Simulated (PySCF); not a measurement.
# C$_{4}$H$_{13}$NO$_{2}$Si$_{2}$: what the fields show

```yaml
atoms:
  - { symbol: C, position_ang: [2.3789, -2.0262, 0.1785] }
  - { symbol: C, position_ang: [1.9813, -0.8036, -0.1384] }
  - { symbol: C, position_ang: [2.6974, 0.4080, 0.3781] }
  - { symbol: O, position_ang: [1.9130, 1.5406, 0.0642] }
  - { symbol: Si, position_ang: [0.4739, -0.3720, -1.1972] }
  - { symbol: O, position_ang: [-0.1731, -1.7448, -1.8236] }
  - { symbol: Si, position_ang: [-0.9597, 0.8587, 0.1038] }
  - { symbol: N, position_ang: [-2.5381, 0.1885, -0.1165] }
  - { symbol: C, position_ang: [-3.7066, 0.7024, 0.5539] }
  - { symbol: H, position_ang: [1.8695, -2.8929, -0.2067] }
  - { symbol: H, position_ang: [3.2301, -2.2206, 0.8162] }
  - { symbol: H, position_ang: [2.8573, 0.3373, 1.4643] }
  - { symbol: H, position_ang: [3.6834, 0.4865, -0.1044] }
  - { symbol: H, position_ang: [2.3594, 2.3405, 0.3581] }
  - { symbol: H, position_ang: [0.9530, 0.2103, -2.4518] }
  - { symbol: H, position_ang: [-0.5672, -2.3999, -1.2547] }
  - { symbol: H, position_ang: [-0.7644, 0.7553, 1.5630] }
  - { symbol: H, position_ang: [-0.8932, 2.3062, -0.1858] }
  - { symbol: H, position_ang: [-2.7702, -0.1632, -1.0337] }
  - { symbol: H, position_ang: [-4.4898, -0.0579, 0.5922] }
  - { symbol: H, position_ang: [-4.1152, 1.5956, 0.0672] }
  - { symbol: H, position_ang: [-3.4302, 0.9705, 1.5709] }
```

Geometry: GFN2-xTB.

The calculation used PBE0/pcSseg-1, SCF density, gas phase, non-relativistic in PySCF.

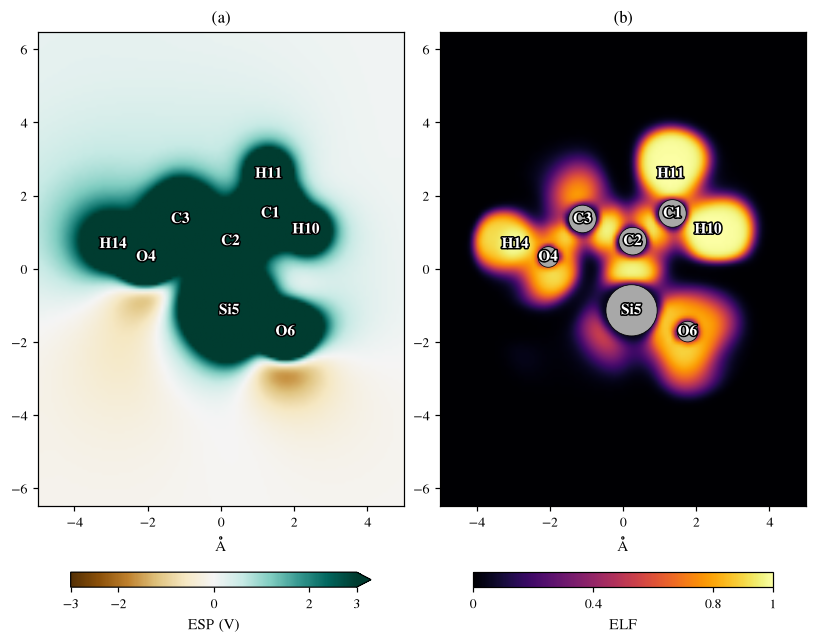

Figure 1. (a) molecular electrostatic potential; (b) electron localisation function on the plane of atoms H10, C1 and H11. Grey discs cover the atomic cores in the ELF map.

Question: What does the map show?

Answer: The section cuts through C, O, Si and H sites. C–C (1.32 Å): the ELF peaks at about 0.90 between the atoms; a short, multiple covalent bond. C–O (1.41 Å): the ELF peaks at about 0.90 between the atoms (a polar covalent bond). Si–O (1.64 Å): the ELF peaks at about 0.85 between the atoms (a polar covalent bond). C–Si (1.89 Å): the ELF peaks at about 0.95 between the atoms: a covalent bond. The ELF also peaks beside O6 and O4, away from the bonds: lone-pair regions. In this plane, outside the dense part of the molecule, the potential is most negative (−1.6 V) near O6.

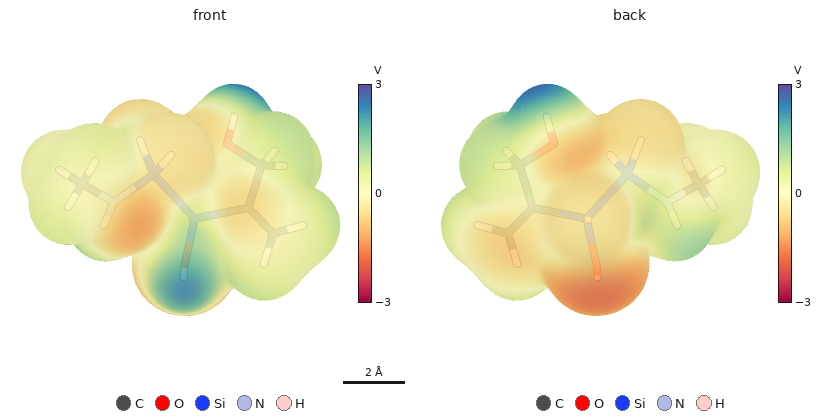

Figure 2. The molecular electrostatic potential painted on the density surface at 0.002 e/bohr³, seen from the front and from behind; red is negative and blue positive.

Question: Where is the surface potential most negative and most positive?

Answer: The most negative region (about −1.7 V) lies over O6, the most positive (about +2.5 V) over H14. O6 is a likely acceptor of a hydrogen bond.

The PBE0/pcSseg-1 NMR shielding run behind this (22 atoms in its input) took 1.7 min of wall time on one thread of Arm Neoverse N1, with a peak memory of 1.1 GiB. The host was shared, so the time is rough.
